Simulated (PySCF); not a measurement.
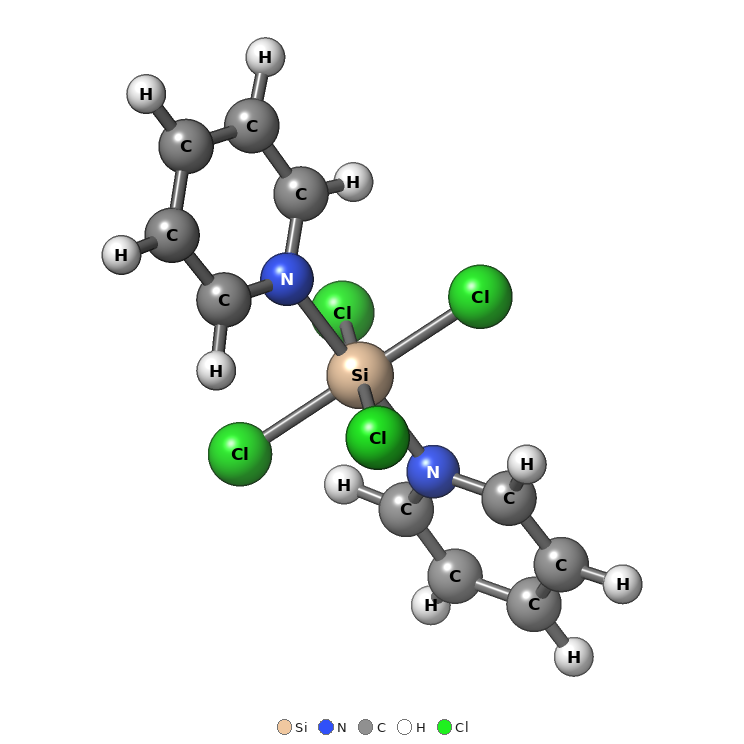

Computed geometry: PBE0-D3(BJ)/def2-SVP optimisation. No frequency run is at hand to confirm it as a minimum. Level of theory: ωB97X-D/def2-SVPD, gas phase (PySCF 2.14.0). Excitations: vertical, linear response.

Predict the main results.

The species is C₁₀H₁₀Cl₄N₂Si.
- HOMO energy (Kohn–Sham orbital): −8.84 eV
- LUMO energy (Kohn–Sham orbital): −0.28 eV
- HOMO–LUMO gap: 8.55 eV
- mean static polarisability: 205.1 bohr³
- lowest vertical singlet excitation: 5.12 eV
- its oscillator strength: 0.003
- brightest of the 10 lowest singlets: 5.26 eV
- its oscillator strength: 0.03

The TDDFT wB97X-D/def2-SVPD run behind this (27 atoms in its input) took 3.7 min of wall time on 2 threads of Intel Xeon 6975P-C, with a peak memory of 4.2 GiB. The host was shared with other jobs.
